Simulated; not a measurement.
## Electronic structure of FGaH4OS in real space

```xyz
8

F     0.1242   -0.1464    1.6163
Ga    0.0477   -0.6641   -0.0956
O    -1.4991   -1.5530   -0.4039
S    -1.0757    1.6951   -0.6102
H     1.3614   -0.7713   -0.9086
H    -1.4441   -2.2011   -1.1115
H    -2.2458    1.0228   -0.5602
H    -1.0295    1.8602    0.7295
```

Geometry: B3LYP-D3(BJ)/6-311G**.

All numbers below come from an electronic-structure code, the program, isolated molecule in a Gaussian basis; Kohn-Sham density functional theory, functional PBE0.

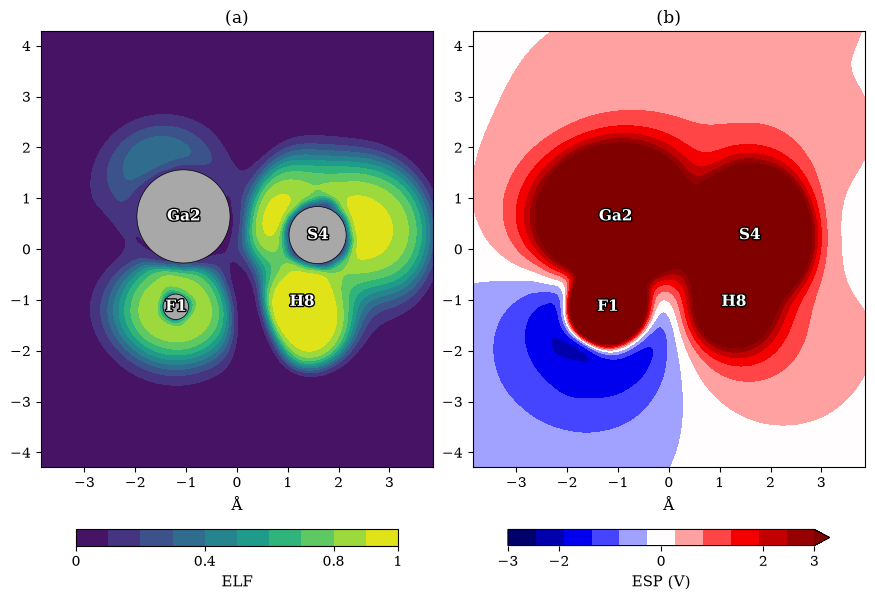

Figure 1. (a) electron localisation function; (b) electrostatic potential on the plane of atoms Ga2, S4 and H8. Grey discs cover the atomic cores in the ELF map.

Q: Describe what can be read from this map.

A: The plane passes through F, Ga, S and H nuclei. Ga–F (1.79 Å): the ELF peaks at about 0.85 in the valence shell of F, 0.5 Å from its nucleus, and is about 0.20 at the midpoint. Ga–S (2.66 Å): the ELF peaks at about 0.90 in the valence shell of S, 0.9 Å from its nucleus, and is about 0.60 at the midpoint. S–H (1.35 Å): the ELF climbs to about 1 towards the hydrogen, as it does in any bond to H: a covalent bond by its length. The ELF also peaks beside F1 and S4, away from the bonds: lone-pair regions. Outside the dense part of the molecule the potential is most negative (−2.1 V) near F1.

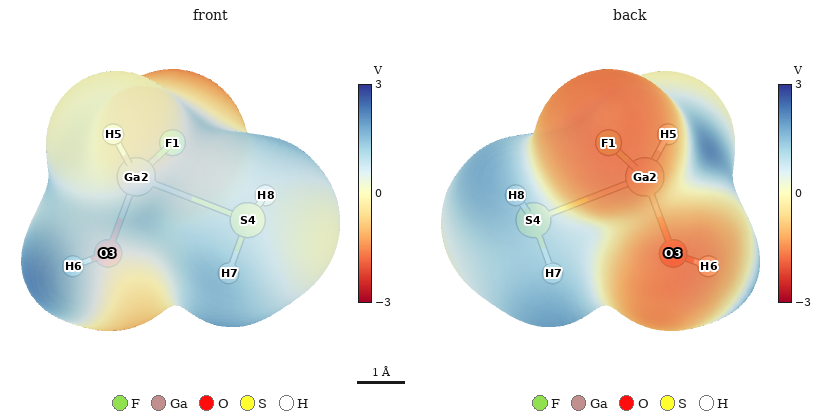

Figure 2. The molecular electrostatic potential painted on the density surface at 0.002 e/bohr³, seen across its widest extent and from behind; the colour scale runs from red (negative) to blue (positive).

Q: Describe the electrostatic potential map.

A: The most negative region (about −1.7 V) lies over F1 and O3, the most positive (about +2.2 V) over Ga2 and H6.

Q: What dipole moment does the calculation give?

A: Its dipole moment is 3.04 D.

Run time: the run behind this (8 atoms in its input) took 34 s on 2 threads of Intel Xeon at 2.5 GHz (Skylake/Cascade Lake). The command was `dft run input.yaml --threads 2 --pin off --max-ram 4350MiB --events-out events.jsonl --progress --plain --runs-dir runs`. The host was shared with other jobs. The program was a development build.
